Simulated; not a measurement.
## Run report: C2H3F3, geometry relaxation

The run: geometry relaxation of C2H3F3. Method and program: HF/6-31G*, RHF.

The geometry comes from this level: PBE0-D4/def2-TZVP. Figures and captions count atoms from 1; the log counts them from 0 in places.

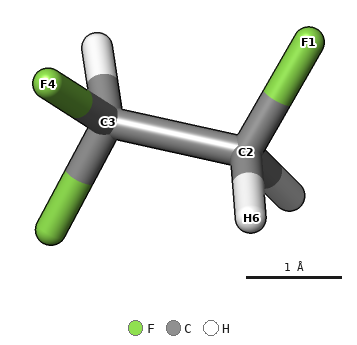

Figure 1. The input geometry (stick view, seen at a tilt; atoms are numbered from 1 in the order of the input).

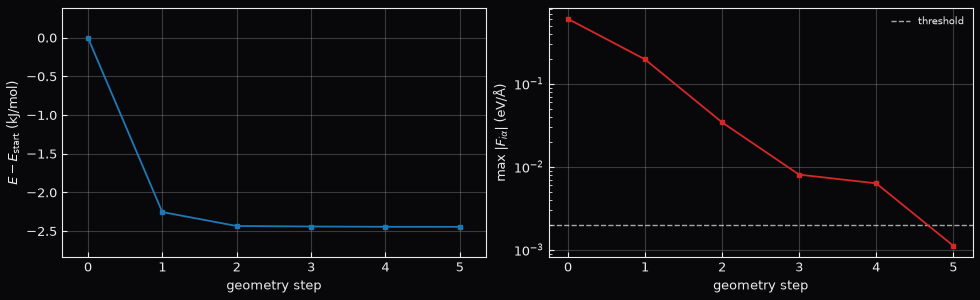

Figure 2. Progress of the relaxation, step by step (the first geometry is step 0 here and step 1 in the log).

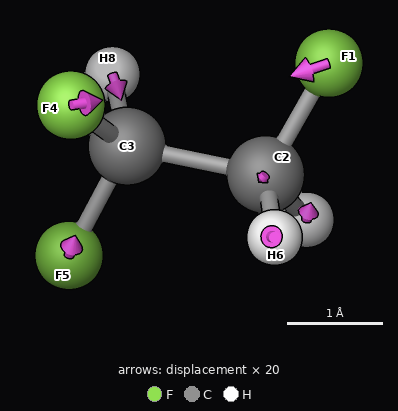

Figure 3. The starting structure with the displacements as pink arrows, magnified 20 times (ball-and-stick view, seen at a tilt). The two geometries are laid on each other by the best rigid fit. F1 moves most after the best rigid fit: 0.023 Å. Largest moves by element: F 0.023 Å, H 0.016 Å, C 0.006 Å. Among the contacts that change: C3–F4 1.352 → 1.339 Å, C2–H6 1.093 → 1.081 Å, C3–F5 1.356 → 1.344 Å, F1–C2 1.372 → 1.362 Å. After 5 geometry steps the energy has fallen by 2.44 kJ/mol. Largest force component: 0.61 eV/Å at the start, 0.0011 eV/Å at the end. (Atoms are counted from 1 in the order of the input.)

The input that produced these results follows, with the program's output.

## Input
```yaml
crystal:
  periodic: [false, false, false]
  atoms:
    - {symbol: F, position_ang: [-1.142800, -0.681000, 1.163100]}
    - {symbol: C, position_ang: [-0.188200, 0.195100, 0.711800]}
    - {symbol: C, position_ang: [0.172900, -0.152400, -0.711300]}
    - {symbol: F, position_ang: [0.824200, -1.335800, -0.756500]}
    - {symbol: F, position_ang: [1.011700, 0.803600, -1.182200]}
    - {symbol: H, position_ang: [0.701700, 0.118900, 1.342500]}
    - {symbol: H, position_ang: [-0.588500, 1.211500, 0.747300]}
    - {symbol: H, position_ang: [-0.698800, -0.217000, -1.370500]}
basis:
  gaussian:
    orbitals: 6-31G_st_-spherical.json
    fitting: {mean_field: cc-pVTZ-jkfit}
hamiltonian:
  xc: hf
relax:
  f_tol: 0.002
```

Launched with:
```bash
dft run molecule.yaml --threads 1 --pin off --max-ram 3480MiB --events-out events.jsonl --progress --plain --runs-dir runs
```

## What the program printed
```
The last accepted step is kept in runs//last_step.txt (removed where the run ends without a failure and the disk answers)
Functional definition: HF
  name "HF"
  exchange = exact_x
  correlation = 0
485 factors; integrals over basis functions are off by at most 1.2e-1 eV
mean field evaluation 1: about -10222.8765 eV, gradient 3.6e1 eV
mean field evaluation 2: about -10224.8765 eV, gradient 2.0e1 eV
mean field evaluation 4: about -10225.5234 eV, gradient 5.6e-1 eV
mean field -10225.52455117 eV, -375.7810961459 hartree, gradient 1.4e-5 eV, S^2 0.000000; 0 other end points of the search recorded, 0 dependent functions left out
the calculation of the forces begins
reference -10225.52455117 eV, -375.7810961459 hartree; 21, 21 occupied and 55, 55 virtual orbitals, 485 factors
relax step   1: F+E_penalty+E_count = -10225.52455117 eV  Δ(F+E_penalty+E_count) = +0.000e0 eV  max|allowed force component| = 6.067e-1 eV/Å  Δτ_max = 0.0000 Å  (27 SCF iters, accepted)
these checks for a lower state are left out or cut short: starts, cluster_reference, orbital_swaps, neighbouring_geometries, increment
485 factors; integrals over basis functions are off by at most 1.1e-1 eV
mean field evaluation 8: about -10225.5426 eV, gradient 1.4e0 eV
mean field -10225.54790240 eV, -375.7819542879 hartree, gradient 7.6e-6 eV, S^2 0.000000; 0 other end points of the search recorded, 0 dependent functions left out
the calculation of the forces begins
reference -10225.54790240 eV, -375.7819542879 hartree; 21, 21 occupied and 55, 55 virtual orbitals, 485 factors
relax step   2: F+E_penalty+E_count = -10225.54790240 eV  Δ(F+E_penalty+E_count) = -2.335e-2 eV  max|allowed force component| = 1.971e-1 eV/Å  Δτ_max = 0.0169 Å  (22 SCF iters, accepted)
these checks for a lower state are left out or cut short: starts, cluster_reference, orbital_swaps, neighbouring_geometries, increment
485 factors; integrals over basis functions are off by at most 1.1e-1 eV
mean field -10225.54976617 eV, -375.7820227801 hartree, gradient 2.0e-5 eV, S^2 0.000000; 0 other end points of the search recorded, 0 dependent functions left out
the calculation of the forces begins
reference -10225.54976617 eV, -375.7820227801 hartree; 21, 21 occupied and 55, 55 virtual orbitals, 485 factors
relax step   3: F+E_penalty+E_count = -10225.54976617 eV  Δ(F+E_penalty+E_count) = -1.864e-3 eV  max|allowed force component| = 3.438e-2 eV/Å  Δτ_max = 0.0075 Å  (20 SCF iters, accepted)
these checks for a lower state are left out or cut short: starts, cluster_reference, orbital_swaps, neighbouring_geometries, increment
485 factors; integrals over basis functions are off by at most 1.1e-1 eV
mean field -10225.54983767 eV, -375.7820254076 hartree, gradient 6.2e-5 eV, S^2 0.000000; 0 other end points of the search recorded, 0 dependent functions left out
the calculation of the forces begins
reference -10225.54983767 eV, -375.7820254076 hartree; 21, 21 occupied and 55, 55 virtual orbitals, 485 factors
relax step   4: F+E_penalty+E_count = -10225.54983767 eV  Δ(F+E_penalty+E_count) = -7.150e-5 eV  max|allowed force component| = 8.057e-3 eV/Å  Δτ_max = 0.0020 Å  (17 SCF iters, accepted)
these checks for a lower state are left out or cut short: starts, cluster_reference, orbital_swaps, neighbouring_geometries, increment
485 factors; integrals over basis functions are off by at most 1.1e-1 eV
mean field evaluation 16: about -10225.5494 eV, gradient 3.6e-1 eV
mean field -10225.54987471 eV, -375.7820267688 hartree, gradient 1.2e-5 eV, S^2 0.000000; 0 other end points of the search recorded, 0 dependent functions left out
the calculation of the forces begins
reference -10225.54987471 eV, -375.7820267688 hartree; 21, 21 occupied and 55, 55 virtual orbitals, 485 factors
relax step   5: F+E_penalty+E_count = -10225.54987471 eV  Δ(F+E_penalty+E_count) = -3.704e-5 eV  max|allowed force component| = 6.331e-3 eV/Å  Δτ_max = 0.0045 Å  (20 SCF iters, accepted)
these checks for a lower state are left out or cut short: starts, cluster_reference, orbital_swaps, neighbouring_geometries, increment
485 factors; integrals over basis functions are off by at most 1.1e-1 eV
mean field -10225.54987977 eV, -375.7820269549 hartree, gradient 2.7e-5 eV, S^2 0.000000; 0 other end points of the search recorded, 0 dependent functions left out
the calculation of the forces begins
reference -10225.54987977 eV, -375.7820269549 hartree; 21, 21 occupied and 55, 55 virtual orbitals, 485 factors
relax step   6: F+E_penalty+E_count = -10225.54987977 eV  Δ(F+E_penalty+E_count) = -5.062e-6 eV  max|allowed force component| = 1.121e-3 eV/Å  Δτ_max = 0.0013 Å  (18 SCF iters, accepted)
485 factors; integrals over basis functions are off by at most 1.1e-1 eV
mean field -10225.54987977 eV, -375.7820269549 hartree, gradient 2.7e-5 eV, S^2 0.000000; 1 other end points of the search recorded, 0 dependent functions left out
the calculation of the forces begins
reference -10225.54987977 eV, -375.7820269549 hartree; 21, 21 occupied and 55, 55 virtual orbitals, 485 factors
Total energy: -10225.54987977 eV, -375.7820269549 hartree
Atom 0 at    -1.124869    -0.683182     1.148396 Å, force    -0.000249    -0.000438     0.000736 eV/Å
Atom 1 at    -0.184979     0.199277     0.708016 Å, force     0.000122     0.000170     0.000428 eV/Å
Atom 2 at     0.170019    -0.151858    -0.711784 Å, force     0.000300    -0.000323     0.000683 eV/Å
Atom 3 at     0.808396    -1.327802    -0.746909 Å, force     0.000096    -0.000712    -0.001121 eV/Å
Atom 4 at     1.008855     0.789258    -1.176383 Å, force    -0.000585    -0.000194     0.000672 eV/Å
Atom 5 at     0.694356     0.127172     1.331887 Å, force    -0.000321     0.000470    -0.000807 eV/Å
Atom 6 at    -0.591112     1.199554     0.751619 Å, force    -0.000043     0.000741    -0.000084 eV/Å
Atom 7 at    -0.688465    -0.209520    -1.360642 Å, force     0.000679     0.000287    -0.000506 eV/Å
Dipole moment:    -0.126485     0.312975     0.035427 e Å
```

## Trajectory as extended XYZ (Å, eV, eV/Å), 6 frames, from step=1 to step=6
```
8
Properties=species:S:1:pos:R:3:forces:R:3 step=1 energy=-10225.52455
F    -1.1428   -0.6810    1.1631    0.3738   0.3071  -0.2497
C    -0.1882    0.1951    0.7118    0.0998   0.1784   0.2868
C     0.1729   -0.1524   -0.7113   -0.0557  -0.2396  -0.5509
F     0.8242   -1.3358   -0.7565   -0.2828   0.6067   0.0620
F     1.0117    0.8036   -1.1822   -0.3986  -0.4762   0.2954
H     0.7017    0.1189    1.3425   -0.4188   0.0241  -0.2431
H    -0.5885    1.2115    0.7473    0.1445  -0.4517   0.0240
H    -0.6988   -0.2170   -1.3705    0.5378   0.0512   0.3755
8
Properties=species:S:1:pos:R:3:forces:R:3 step=2 energy=-10225.54790
F    -1.1330   -0.6772    1.1498    0.0748   0.0611  -0.0244
C    -0.1836    0.1988    0.7092   -0.0746  -0.0115   0.0398
C     0.1676   -0.1539   -0.7122    0.1668  -0.0319  -0.0873
F     0.8181   -1.3284   -0.7501   -0.1225   0.1971   0.0120
F     1.0032    0.7966   -1.1754   -0.1102  -0.1398   0.0318
H     0.6955    0.1203    1.3372   -0.0780   0.0052  -0.0810
H    -0.5840    1.2042    0.7508    0.0383  -0.0939   0.0036
H    -0.6916   -0.2175   -1.3652    0.1055   0.0137   0.1054
8
Properties=species:S:1:pos:R:3:forces:R:3 step=3 energy=-10225.54977
F    -1.1305   -0.6783    1.1486    0.0138   0.0049  -0.0136
C    -0.1850    0.1988    0.7080   -0.0167  -0.0184   0.0082
C     0.1699   -0.1525   -0.7114    0.0344   0.0025  -0.0146
F     0.8142   -1.3254   -0.7479   -0.0037   0.0063   0.0094
F     1.0040    0.7930   -1.1775   -0.0115  -0.0173   0.0101
H     0.6930    0.1211    1.3319    0.0180   0.0038   0.0163
H    -0.5853    1.2009    0.7515   -0.0070   0.0136   0.0011
H    -0.6880   -0.2149   -1.3591   -0.0273   0.0046  -0.0170
8
Properties=species:S:1:pos:R:3:forces:R:3 step=4 energy=-10225.54984
F    -1.1291   -0.6794    1.1478    0.0018  -0.0034  -0.0015
C    -0.1848    0.1989    0.7081   -0.0061  -0.0034   0.0032
C     0.1699   -0.1524   -0.7116    0.0081   0.0037  -0.0036
F     0.8130   -1.3257   -0.7473   -0.0012  -0.0037   0.0022
F     1.0048    0.7919   -1.1772    0.0015  -0.0023  -0.0016
H     0.6936    0.1224    1.3326    0.0033   0.0035   0.0015
H    -0.5865    1.2008    0.7515   -0.0017   0.0034   0.0015
H    -0.6887   -0.2137   -1.3597   -0.0056   0.0024  -0.0017
8
Properties=species:S:1:pos:R:3:forces:R:3 step=5 energy=-10225.54988
F    -1.1258   -0.6824    1.1480    0.0003  -0.0008   0.0002
C    -0.1850    0.1994    0.7080    0.0027  -0.0043  -0.0002
C     0.1702   -0.1519   -0.7117   -0.0063  -0.0020  -0.0027
F     0.8095   -1.3274   -0.7470   -0.0025   0.0024   0.0024
F     1.0081    0.7896   -1.1769    0.0009   0.0020   0.0011
H     0.6941    0.1261    1.3319    0.0012   0.0016   0.0022
H    -0.5903    1.2000    0.7521    0.0007   0.0003  -0.0030
H    -0.6886   -0.2105   -1.3603    0.0030   0.0008  -0.0001
8
Properties=species:S:1:pos:R:3:forces:R:3 step=6 energy=-10225.54988
F    -1.1249   -0.6832    1.1484   -0.0002  -0.0004   0.0007
C    -0.1850    0.1993    0.7080    0.0001   0.0002   0.0004
C     0.1700   -0.1519   -0.7118    0.0003  -0.0003   0.0007
F     0.8084   -1.3278   -0.7469    0.0001  -0.0007  -0.0011
F     1.0089    0.7893   -1.1764   -0.0006  -0.0002   0.0007
H     0.6944    0.1272    1.3319   -0.0003   0.0005  -0.0008
H    -0.5911    1.1996    0.7516    0.0000   0.0007  -0.0001
H    -0.6885   -0.2095   -1.3606    0.0007   0.0003  -0.0005
```

## Key numbers

```tsv
quantity	value
outcome	converged
total energy	−375.782027 hartree
basis functions	76
largest force	0.001 eV/Å
SCF solution under orbital rotations	stable
dipole moment	1.63 D
hardware	1 thread of Arm Neoverse V1, 24 GiB of memory available, shared host
wall time	3 s
peak memory	0.1 GiB
```
